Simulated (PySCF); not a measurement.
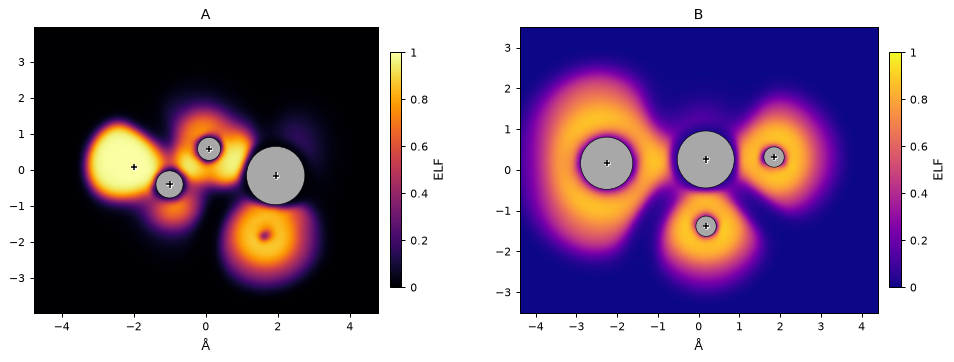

The ELF of 2 systems, each on a plane through atoms (crosses mark nuclei in the plane; grey discs cover the cores).

All numbers below come from wB97M-D3(BJ)/def2-SVPD, SCF density, gas phase in PySCF.

System 1: BrF₄Si (charge −1), the plane of atoms F1, Si2 and F4. Geometry: PBE0-D3(BJ)/def2-SVPD.

```csv
atom,x (Å),y (Å),z (Å)
F,1.2808,-0.2093,1.1591
Si,0.1492,-0.4894,0.0062
F,-1.3791,-0.8993,0.4352
F,-0.2518,1.1371,-0.0686
F,0.5819,-0.5101,-1.5748
Br,0.7335,-2.8496,0.1226
```

System 2: CH₅AlF₃N, the plane of atoms N6, C5 and H9. Geometry: PBE0-D3(BJ)/def2-SVPD.

```xyz
11

F     0.5632    0.5334   -0.7609
Al   -0.0152    1.3073    0.6168
F     0.1677    0.4843    2.0731
F    -1.4148    2.2210    0.4380
C     0.9558    4.1011    0.5886
N     1.3798    2.7119    0.8478
H     0.1200    4.3478    1.2513
H     0.5994    4.1782   -0.4440
H     1.7807    4.8074    0.7476
H     2.1519    2.4556    0.2315
H     1.7343    2.6160    1.8002
```

Q: Match each panel to its system.

A: Panel A is system 2, CH₅AlF₃N: the plane holds Al, C, N and H. C–N (1.48 Å): the ELF peaks at about 0.95 between the atoms (a covalent bond). Panel B is system 1, BrF₄Si: the plane holds F, Si and Br. Si–F (1.64 Å): the ELF peaks at about 0.85 in the valence shell of F, 0.6 Å from its nucleus, and is about 0.50 at the midpoint.

Timing: of two timed runs behind this (inputs of 6 to 11 atoms), the shorter took 17 s of wall time and the longer 33 s, on one thread of AMD EPYC 9R45. The hosts were shared, so the times are rough.
